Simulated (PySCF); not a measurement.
## Electronic structure of C₇H₁₂O₂Si in real space

```xyz
22

C     2.7357   -0.8139   -0.1723
C     1.4852   -0.2107    0.4189
O     1.1607   -0.4014    1.5714
C     0.6765    0.6267   -0.5102
C    -0.4269    1.3828    0.2305
C    -1.7098    0.5308    0.1982
C    -1.3897   -0.7551    0.8952
O    -0.9542   -1.7007    0.2896
C    -1.9753    0.1985   -1.2680
Si   -0.2685   -0.4087   -1.8514
H     3.3358   -0.0504   -0.6613
H     2.4555   -1.5556   -0.9168
H     3.3180   -1.2958    0.6089
H     1.3515    1.3161   -1.0170
H    -0.1274    1.5855    1.2615
H    -0.6360    2.3304   -0.2681
H    -2.5334    1.0518    0.6934
H    -1.5603   -0.7983    1.9805
H    -2.2929    1.0922   -1.8025
H    -2.7682   -0.5404   -1.3601
H     0.0542   -1.8174   -1.9938
H     0.0590    0.2528   -3.1327
```

Geometry: GFN2-xTB.

These are results of PBE0/pcSseg-1, SCF density, gas phase, non-relativistic in PySCF, not measurements.

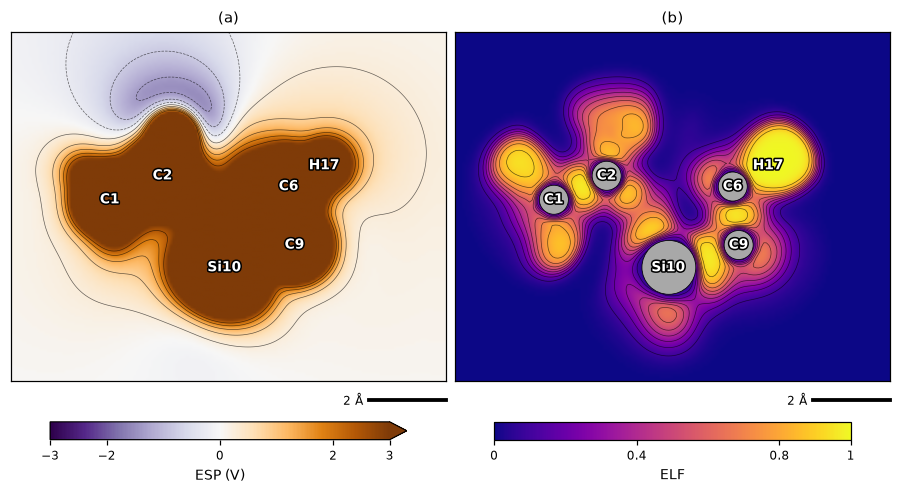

Figure 1. (a) electrostatic potential; (b) ELF on the plane of atoms C6, C9 and Si10. Grey discs cover the atomic cores in the ELF map.

> Describe what can be read from this map.

The section cuts through C, Si and H sites.
C–C (1.51 Å): the ELF peaks at about 0.95 between the atoms (localised, covalent bonding).
C–Si (1.90 Å): the ELF peaks at about 0.95 between the atoms; a covalent bond.
C–H (1.09 Å): the ELF climbs to about 1 towards the hydrogen, as it does in any bond to H: an ordinary covalent bond to hydrogen.
C–C (1.53 Å): the ELF peaks at about 0.95 between the atoms: localised, covalent bonding.
The ELF also peaks beside O3, away from the bonds: lone-pair regions.
In this plane, outside the dense part of the molecule, the potential is most negative (−1.5 V) near O3, which lies off the plane.

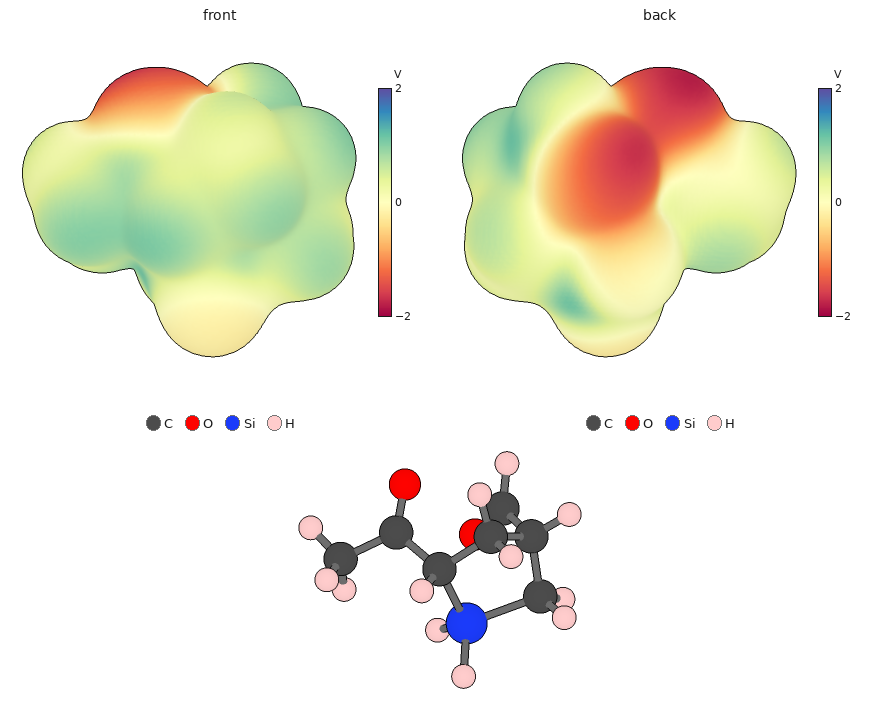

Figure 2. The electrostatic potential painted on the density surface at 0.002 e/bohr³, seen from the front and from behind; the colour scale runs from red (negative) to blue (positive). The bare structure is drawn below in the same view.

> Which sites attract a positive test charge, and which a negative one?

A positive charge is drawn to the negative regions and a negative charge to the positive ones. The most negative region (about −1.8 V) lies over O3, the most positive (about +1.1 V) over C7, Si10 and H14. O3 is a likely acceptor of a hydrogen bond.

> How polar is the molecule by this calculation?

Its dipole moment is 2.57 D.

Run time: the PBE0/pcSseg-1 NMR shielding run behind this (22 atoms in its input) needed 1.8 min of wall time on one thread of Arm Neoverse N1, with a peak memory of 1.1 GiB. The host was shared with other jobs, which can slow a run.
